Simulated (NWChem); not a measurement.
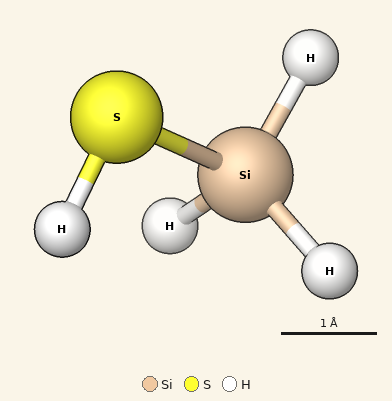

Fig. 1: The structure (ball-and-stick view, seen at a tilt). Bond lengths as drawn: H–S 1.33 Å, H–Si 1.45 to 1.46 Å and S–Si 2.15 Å.

# SiH4S: property calculation (part 1 of 3)

The run: property calculation of SiH4S (Si(SH)H3). Method and program: RPBE/3-21G, RKS (NWChem 7.3.0).

The geometry comes from this level: GFN2-xTB.

The input:
```
start h4ssi
title "H4SSi"
memory stack 880 mb heap 220 mb global 1100 mb

geometry units atomic noautosym nocenter noautoz
Si   0.38023179  -0.02747662  -1.02910705
S    0.47946131   0.03745437   3.02633970
H   -1.99708147   0.11321349   3.39251193
H    3.03491905  -0.03909843  -1.71955629
H   -0.95096688   2.23101066  -1.87113122
H   -0.94656382  -2.31510348  -1.79905707
end

basis spherical
* library 3-21G
end

dft
xc rpbe cpbe96
grid coarse
convergence energy 1e-07 diis 20
mulliken
end

property
dipole
mulliken
end

task dft property
```

Run as:
```bash
nwchem h4ssi.nw > h4ssi.out
```

Output:
```
Northwest Computational Chemistry Package (NWChem) 7.3.0
             --------------------------------------------------------

           Job information
           ---------------

    nwchem branch   = 7.3.0
    use scalapack   = T
    input           = h4ssi.nw
    prefix          = h4ssi.
    data base       = ./h4ssi.db
    status          = startup
    nproc           =        1

           Memory information
           ------------------

    heap     =     28835836 doubles =      220.0 Mbytes
    stack    =    115343361 doubles =      880.0 Mbytes
    global   =    144179200 doubles =     1100.0 Mbytes (distinct from heap & stack)
    total    =    288358397 doubles =     2200.0 Mbytes
    verify   = yes
    hardfail = no

           Directory information
           ---------------------

  0 permanent = .
  0 scratch   = .

                                NWChem Input Module
                                -------------------

                                       H4SSi
                                       -----

                             Geometry "geometry" -> ""
                             -------------------------

 Output coordinates in a.u. (scale by  1.000000000 to convert to a.u.)

  No.       Tag          Charge          X              Y              Z
 ---- ---------------- ---------- -------------- -------------- --------------
    1 Si                  14.0000     0.38023179    -0.02747662    -1.02910705
    2 S                   16.0000     0.47946131     0.03745437     3.02633970
    3 H                    1.0000    -1.99708147     0.11321349     3.39251193
    4 H                    1.0000     3.03491905    -0.03909843    -1.71955629
    5 H                    1.0000    -0.95096688     2.23101066    -1.87113122
    6 H                    1.0000    -0.94656382    -2.31510348    -1.79905707

      Atomic Mass
      -----------

      Si                27.976930
      S                 31.972070
      H                  1.007825

 Effective nuclear repulsion energy (a.u.)      89.5275041135

            Nuclear Dipole moment (a.u.)
            ----------------------------
        X                 Y               Z
 ---------------- ---------------- ----------------
    12.1349329000     0.2046194800    32.0167038500

            XYZ format geometry
            -------------------
     6
 geometry
 Si                    0.20121001    -0.01454000    -0.54458004
 S                     0.25372002     0.01982000     1.60147012
 H                    -1.05681008     0.05991000     1.79524013
 H                     1.60601011    -0.02069000    -0.90995007
 H                    -0.50323004     1.18060008    -0.99016007
 H                    -0.50090004    -1.22510009    -0.95202007

 ==============================================================================
                                internuclear distances
 ------------------------------------------------------------------------------
       center one      |      center two      | atomic units |       a.u.
 ------------------------------------------------------------------------------
    2 S                |   1 Si               |     4.05718  |     4.05718
    3 H                |   2 S                |     2.50461  |     2.50461
    4 H                |   1 Si               |     2.74303  |     2.74303
    5 H                |   1 Si               |     2.75352  |     2.75352
    6 H                |   1 Si               |     2.75435  |     2.75435
 ------------------------------------------------------------------------------
                         number of included internuclear distances:          5
 ==============================================================================

 ==============================================================================
                                 internuclear angles
 ------------------------------------------------------------------------------
        center 1       |       center 2       |       center 3       |  degrees
 ------------------------------------------------------------------------------
    2 S                |   1 Si               |   4 H                |   103.18
    2 S                |   1 Si               |   5 H                |   107.72
    2 S                |   1 Si               |   6 H                |   107.73
    4 H                |   1 Si               |   5 H                |   113.23
    4 H                |   1 Si               |   6 H                |   113.10
    5 H                |   1 Si               |   6 H                |   111.28
    1 Si               |   2 S                |   3 H                |    97.03
 ------------------------------------------------------------------------------
                            number of included internuclear angles:          7
 ==============================================================================

 Summary of "ao basis" -> "" (spherical)
 ------------------------------------------------------------------------------
       Tag                 Description            Shells   Functions and Types
 ---------------- ------------------------------  ------  ---------------------
 *                           3-21G                    on all atoms

  pbe96 is a nonlocal functional; adding pw91lda local functional.
                              NWChem Property Module
                              ----------------------

                                       H4SSi

  itol2e modified to match energy
  convergence criterion.

                                 NWChem DFT Module
                                 -----------------

                                       H4SSi

                      Basis "ao basis" -> "ao basis" (spherical)
                      -----
  [basis functions not shown]

 Summary of "ao basis" -> "ao basis" (spherical)
 ------------------------------------------------------------------------------
       Tag                 Description            Shells   Functions and Types
 ---------------- ------------------------------  ------  ---------------------
 Si                          3-21G                   7       13   4s3p
 S                           3-21G                   7       13   4s3p
 H                           3-21G                   2        2   2s

 Summary of "ao basis" -> "ao basis" (spherical)
 ------------------------------------------------------------------------------
       Tag                 Description            Shells   Functions and Types
 ---------------- ------------------------------  ------  ---------------------
 Si                          3-21G                   7       13   4s3p
 S                           3-21G                   7       13   4s3p
 H                           3-21G                   2        2   2s

  Caching 1-el integrals
  itol2e modified to match energy
  convergence criterion.

            General Information
            -------------------
          SCF calculation type: DFT
          Wavefunction type:  closed shell.
          No. of atoms     :     6
          No. of electrons :    34
           Alpha electrons :    17
            Beta electrons :    17
          Charge           :     0
          Spin multiplicity:     1
          Use of symmetry is: off; symmetry adaption is: off
          Maximum number of iterations:  50
          AO basis - number of functions:    34
                     number of shells:    22
          Convergence on energy requested:  1.00D-07
          Convergence on density requested:  1.00D-05
          Convergence on gradient requested:  5.00D-04

              XC Information
              --------------
                          RPBE Exchange Functional  1.000
            Perdew 1991 LDA Correlation Functional  1.000 local
           PerdewBurkeErnz. Correlation Functional  1.000 non-local

             Grid Information
             ----------------
          Grid used for XC integration:  fine
          Radial quadrature: Mura-Knowles
          Angular quadrature: Lebedev.
          Tag              B.-S. Rad. Rad. Pts. Rad. Cut. Ang. Pts.
          ---              ---------- --------- --------- ---------
          Si                  1.10      123           8.0       770
          S                   1.00      123           8.0       770
          H                   0.35       60          10.0       590
          Grid pruning is: on
          Number of quadrature shells:   486
          Spatial weights used:  Erf1

          Convergence Information
          -----------------------
          Convergence aids based upon iterative change in
          total energy or number of iterations.
          Levelshifting, if invoked, occurs when the
          HOMO/LUMO gap drops below (HL_TOL):  1.00D-02
          DIIS, if invoked, will attempt to extrapolate
          using up to (NFOCK): 20 stored Fock matrices.

                    Damping( 0%)  Levelshifting(0.5)       DIIS
                  --------------- ------------------- ---------------
          dE  on:    start            ASAP                start
          dE off:    2 iters         50 iters            50 iters

      Screening Tolerance Information
      -------------------------------
          Density screening/tol_rho:  1.00D-11
          AO Gaussian exp screening on grid/accAOfunc:  16
          CD Gaussian exp screening on grid/accCDfunc:  20
          XC Gaussian exp screening on grid/accXCfunc:  20
          Schwarz screening/accCoul:  1.00D-08

      Superposition of Atomic Density Guess
      -------------------------------------

 Sum of atomic energies:        -684.85395877

      Non-variational initial energy
      ------------------------------

 Total energy =    -685.418056
 1-e energy   =   -1126.374889
 2-e energy   =     351.429329
 HOMO         =      -0.305517
 LUMO         =       0.073671

   Time after variat. SCF:      0.1

     ---------------------------------------------
      Total Density - Mulliken Population Analysis
     ---------------------------------------------

    Atom       Charge   Shell Charges
 -----------   ------   -------------------------------------------------------
    1 Si  14    13.29   2.00  1.98  5.87  0.70  1.40  0.63  0.73
    2 S   16    16.67   2.00  1.96  5.89  1.00  2.55  0.93  2.33
    3 H    1     0.74   0.35  0.39
    4 H    1     1.09   0.41  0.68
    5 H    1     1.10   0.41  0.69
    6 H    1     1.10   0.41  0.69
   Time prior to 1st pass:      0.1

 Grid_pts file          = ./h4ssi.gridpts.0
 Record size in doubles =  12289        No. of grid_pts per rec  =   3070
 Max. records in memory =    135        Max. recs in file   = *********

           Memory utilization after 1st SCF pass:
           Heap Space remaining (MW):        0.00                 134
          Stack Space remaining (MW):      115.34           115342996

   convergence    iter        energy       DeltaE   RMS-Dens  Diis-err    time
 ---------------- ----- ----------------- --------- --------- ---------  ------
 d= 0,ls=0.0,diis     1   -686.4438726331 -7.76D+02  3.19D-02  2.95D-01     0.6
 d= 0,ls=0.0,diis     2   -686.4539741145 -1.01D-02  2.18D-02  1.51D-01     1.0
 d= 0,ls=0.0,diis     3   -686.4776004229 -2.36D-02  6.80D-03  3.86D-02     1.3
 d= 0,ls=0.0,diis     4   -686.4844041312 -6.80D-03  9.34D-04  6.13D-04     1.6
 d= 0,ls=0.0,diis     5   -686.4845107756 -1.07D-04  2.12D-04  2.37D-05     1.8
 d= 0,ls=0.0,diis     6   -686.4845152795 -4.50D-06  4.85D-05  8.88D-07     2.1
 d= 0,ls=0.0,diis     7   -686.4845154644 -1.85D-07  1.33D-05  5.67D-08     2.4
 d= 0,ls=0.0,diis     8   -686.4845154808 -1.63D-08  8.87D-07  2.70D-10     2.7

         Total DFT energy =     -686.484515480780
      One electron energy =    -1127.510320435525
           Coulomb energy =      399.431297002562
    Exchange-Corr. energy =      -47.932996161329
 Nuclear repulsion energy =       89.527504113512

 Numeric. integr. density =       33.999999516250

     Total iterative time =      2.6s

                       DFT Final Molecular Orbital Analysis
                       ------------------------------------

 Vector    1  Occ=2.000000D+00  E=-8.744249D+01
              MO Center=  2.5D-01,  2.0D-02,  1.6D+00, r^2= 3.6D-03
   Bfn.  Coefficient  Atom+Function         Bfn.  Coefficient  Atom+Function
  ----- ------------  ---------------      ----- ------------  ---------------
    14      0.986318  2 S  s                 15      0.051698  2 S  s

 Vector    2  Occ=2.000000D+00  E=-6.497980D+01
              MO Center=  2.0D-01, -1.5D-02, -5.4D-01, r^2= 4.7D-03
   Bfn.  Coefficient  Atom+Function         Bfn.  Coefficient  Atom+Function
  ----- ------------  ---------------      ----- ------------  ---------------
     1      0.987578  1 Si s                  2      0.047161  1 Si s

 Vector    3  Occ=2.000000D+00  E=-7.619538D+00
              MO Center=  2.5D-01,  2.0D-02,  1.6D+00, r^2= 7.7D-02
   Bfn.  Coefficient  Atom+Function         Bfn.  Coefficient  Atom+Function
  ----- ------------  ---------------      ----- ------------  ---------------
    15      0.980308  2 S  s                 14     -0.299903  2 S  s
    19      0.165221  2 S  s                 23     -0.107343  2 S  s
    10      0.049107  1 Si s

 Vector    4  Occ=2.000000D+00  E=-5.642415D+00
              MO Center=  2.5D-01,  2.0D-02,  1.6D+00, r^2= 7.0D-02
   Bfn.  Coefficient  Atom+Function         Bfn.  Coefficient  Atom+Function
  ----- ------------  ---------------      ----- ------------  ---------------
    16      0.760694  2 S  px                18     -0.600164  2 S  pz
    20      0.074962  2 S  px                22     -0.059880  2 S  pz
    17     -0.031173  2 S  py                24     -0.029493  2 S  px
    26      0.026221  2 S  pz

 Vector    5  Occ=2.000000D+00  E=-5.637642D+00
              MO Center=  2.6D-01,  2.0D-02,  1.6D+00, r^2= 7.0D-02
   Bfn.  Coefficient  Atom+Function         Bfn.  Coefficient  Atom+Function
  ----- ------------  ---------------      ----- ------------  ---------------
    18      0.761258  2 S  pz                16      0.600473  2 S  px
    22      0.075161  2 S  pz                20      0.058750  2 S  px
    26     -0.030405  2 S  pz

 Vector    6  Occ=2.000000D+00  E=-5.628818D+00
              MO Center=  2.5D-01,  2.0D-02,  1.6D+00, r^2= 7.0D-02
   Bfn.  Coefficient  Atom+Function         Bfn.  Coefficient  Atom+Function
  ----- ------------  ---------------      ----- ------------  ---------------
    17      0.969937  2 S  py                21      0.092409  2 S  py
    25     -0.029836  2 S  py                16      0.026566  2 S  px

 Vector    7  Occ=2.000000D+00  E=-5.052402D+00
              MO Center=  2.0D-01, -1.5D-02, -5.4D-01, r^2= 1.1D-01
   Bfn.  Coefficient  Atom+Function         Bfn.  Coefficient  Atom+Function
  ----- ------------  ---------------      ----- ------------  ---------------
     2      0.998396  1 Si s                  1     -0.289091  1 Si s
     6      0.131943  1 Si s                 10     -0.068379  1 Si s

 Vector    8  Occ=2.000000D+00  E=-3.458468D+00
              MO Center=  2.0D-01, -1.5D-02, -5.5D-01, r^2= 1.0D-01
   Bfn.  Coefficient  Atom+Function         Bfn.  Coefficient  Atom+Function
  ----- ------------  ---------------      ----- ------------  ---------------
     5      0.969347  1 Si pz                 9      0.104614  1 Si pz
    13     -0.032665  1 Si pz                 3     -0.027438  1 Si px

 Vector    9  Occ=2.000000D+00  E=-3.454980D+00
              MO Center=  2.0D-01, -1.5D-02, -5.4D-01, r^2= 1.0D-01
   Bfn.  Coefficient  Atom+Function         Bfn.  Coefficient  Atom+Function
  ----- ------------  ---------------      ----- ------------  ---------------
     3      0.968336  1 Si px                 7      0.102529  1 Si px
     4     -0.049870  1 Si py                11     -0.033916  1 Si px
     5      0.028214  1 Si pz
```

The NWChem run behind this (6 atoms in its input) needed 3.3 s of wall time on one thread of Intel Xeon Platinum 8488C (Sapphire Rapids). The host was shared with other jobs.
